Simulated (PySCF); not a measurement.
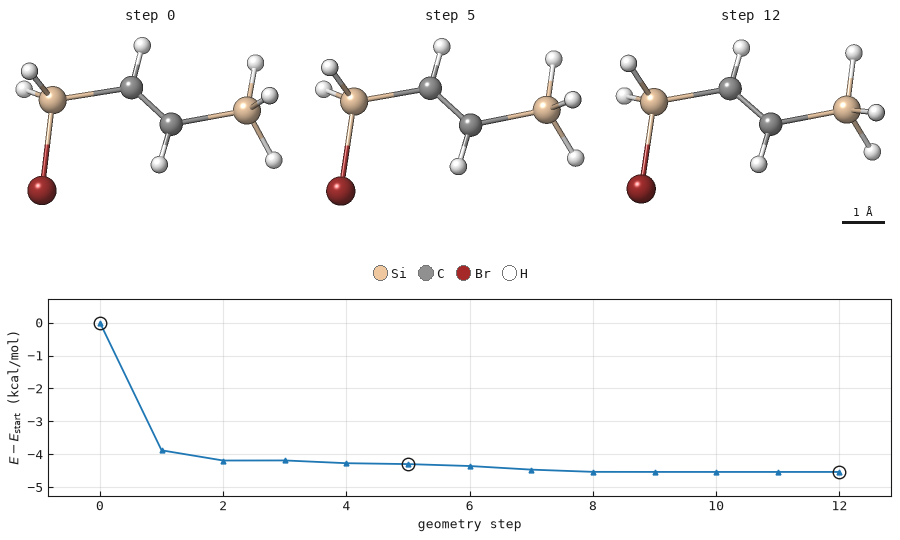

Frames of a relaxation of C₂H₇BrSi₂, marked on the history of the run. A ball-and-stick model, seen at a tilt.

The start comes from GFN2-xTB. Its atoms were then displaced at random by about 0.01 Å.

Method: PBE0-D3(BJ)/def2-SVP geometry optimisation, gas phase in PySCF. 

### Describe the path.

Over 12 geometry steps the energy falls by 4.53 kcal/mol. An H atom moves most after the best rigid fit: 0.44 Å. By element the largest moves are H 0.44 Å, Br 0.27 Å, C 0.07 Å, Si 0.07 Å. Among the contacts that change: C–Si 1.927 → 1.868 Å, H–Si 1.443 → 1.495 Å, C–H 1.064 → 1.100 Å, H–Si 1.463 → 1.494 Å. Among the angles between lasting bonds that change: H–Si–H 114.1° → 108.9°, C–Si–Br 106.5° → 109.3°, C–Si–H 107.7° → 110.5°. Among other motions, groups turn about C–Si by about 25°. Cost: 2.9 min on 1 thread of Arm Neoverse N1, with other jobs on the host. From step 0 to 5: an H atom moves most (0.13 Å), energy −4.30 kcal/mol. From step 5 to 12: H atoms move most (0.32 Å), energy −0.24 kcal/mol.
